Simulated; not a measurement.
## Electronic structure of C3H6OSi in real space

The calculation's input:

```
crystal:
  periodic: [false, false, false]
  atoms:
    - { symbol: C, position_ang: [0.1938, -1.8949, 1.6773] }
    - { symbol: O, position_ang: [1.0465, -1.5211, 0.6208] }
    - { symbol: C, position_ang: [2.14123, -2.30769, 0.53385] }
    - { symbol: C, position_ang: [3.07892, -2.97916, 0.3234] }
    - { symbol: Si, position_ang: [4.61933, -4.04814, 0.20824] }
    - { symbol: H, position_ang: [0.0535, -1.0093, 2.3797] }
    - { symbol: H, position_ang: [0.5674, -2.7189, 2.2003] }
    - { symbol: H, position_ang: [-0.8004, -2.0953, 1.255] }
    - { symbol: H, position_ang: [4.58768, -5.15389, 1.243] }
    - { symbol: H, position_ang: [4.60684, -4.72666, -1.12293] }
    - { symbol: H, position_ang: [5.82581, -3.26392, 0.36778] }
basis:
  gaussian: { orbitals: "6-31G*" }
hamiltonian:
  xc: pbe
  dispersion: d4
relax:
  f_tol: 0.015
  max_steps: 40
output:
  orbitals: {}
```

Launched as:

```sh
dft run input.yaml --threads 1 --pin off --max-ram 2048MiB --backend cpu --events-out ev --progress --plain --runs-dir out
```

The fields are those of the run's last geometry, not of the input's.

Computed with RKS PBE-D4/6-31G*.

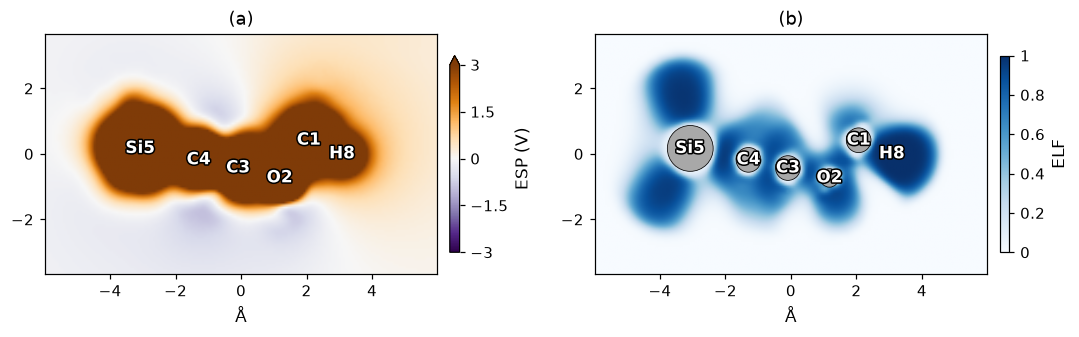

Figure 1. (a) electrostatic potential; (b) ELF on the plane of atoms O2, C1 and H8. Grey discs cover the atomic cores in the ELF map.

Interpret the plot.

Answer. The plane passes through C, O, Si and H nuclei.
C–C (1.23 Å): the ELF peaks at about 0.85 between the atoms: a multiple bond.
C–O (1.30 Å): the ELF peaks at about 0.85 between the atoms (a polar covalent bond).
C–Si (1.81 Å): the ELF peaks at about 0.95 between the atoms: a covalent bond.
C–H (1.10 Å): the ELF climbs to about 1 towards the hydrogen, as it does in any bond to H (an ordinary covalent bond to hydrogen).
C–O (1.46 Å): the ELF peaks at about 0.85 between the atoms, as expected for a shared but strongly polarised pair.
The ELF also peaks beside O2, away from the bonds: lone-pair regions.
In this plane, outside the dense part of the molecule, the potential is most negative (−0.9 V) near C4.

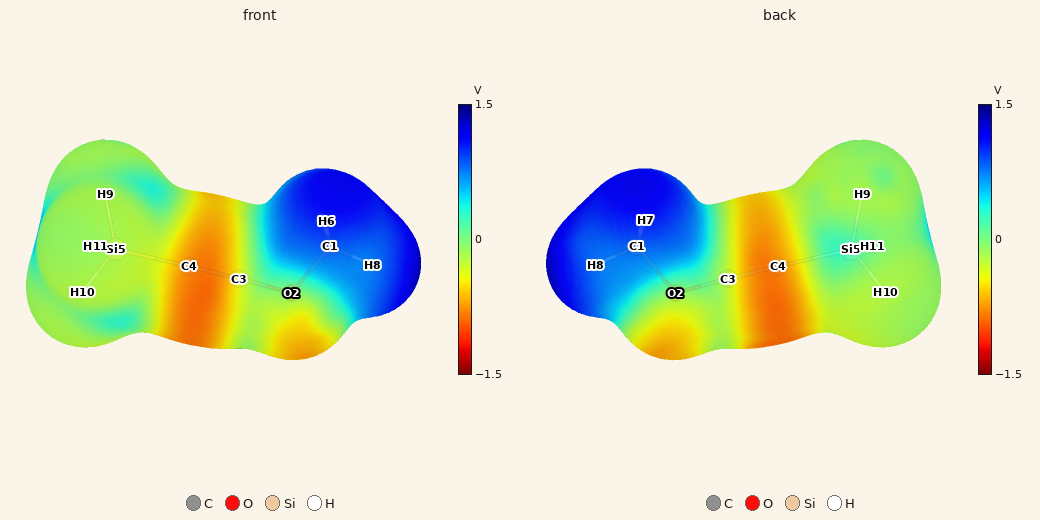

Figure 2. The molecular electrostatic potential painted on the density surface at 0.002 e/bohr³, seen from the front and from behind; the colour scale runs from red (negative) to blue (positive).

Where is the surface potential most negative and most positive?

Answer. The most negative region (about −0.9 V, or −21 kcal/mol for a unit charge) lies over C3 and C4, the most positive (about +1.3 V, or +30 kcal/mol for a unit charge) over H8.

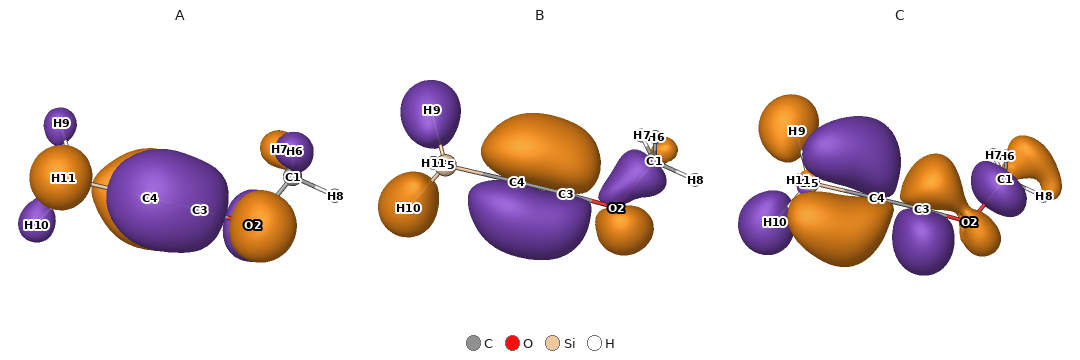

Figure 3. Three frontier orbitals at ±0.08 Å⁻³ᐟ² (orange and purple are the two phases), in no order.

Which picture is the HOMO−1, the HOMO and the LUMO?

Answer. B is the HOMO−1 (−6.16 eV). By Hirshfeld shares it lies mainly on C4 (about 40 %), C3 (about 35 %) and O2 (about 10 %); π-bonding across C4–C3. A is the HOMO (−5.56 eV). Its weight (Hirshfeld) is mainly on C4 (about 40 %), C3 (about 25 %) and O2 (about 20 %). C is the LUMO (−0.38 eV). By Hirshfeld shares it lies mainly on C3 (about 25 %), C4 (about 25 %), Si5 (about 20 %), C1 (about 10 %) and O2 (about 5 %).

What is the HOMO–LUMO gap?

Answer. 5.18 eV between the orbital energies.

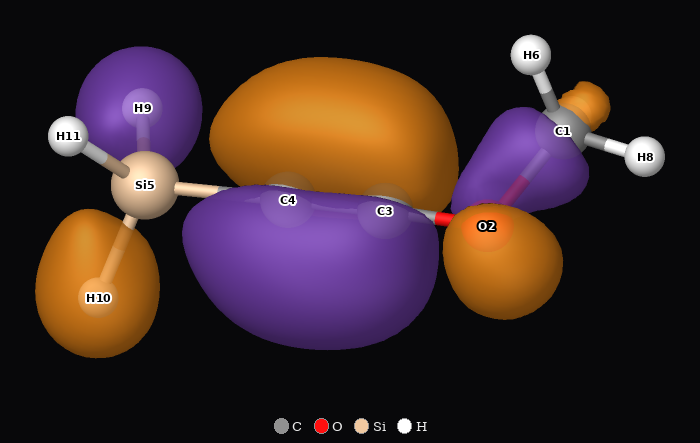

Figure 4. The HOMO−1 at ±0.08 Å⁻³ᐟ² (orange and purple are the two phases), seen at a tilt.

Describe this orbital and give its energy.

Answer. By Hirshfeld shares it lies mainly on C4 (about 40 %), C3 (about 35 %) and O2 (about 10 %); π-bonding across C4–C3. Its energy is −6.16 eV.

The PBE-D4/6-31G* relaxation behind this (11 atoms in its input) took 39 s on one thread of AMD EPYC 7R43 (Zen 3), with a peak memory of 0.14 GiB. The host was shared with other jobs. The program was a development build.
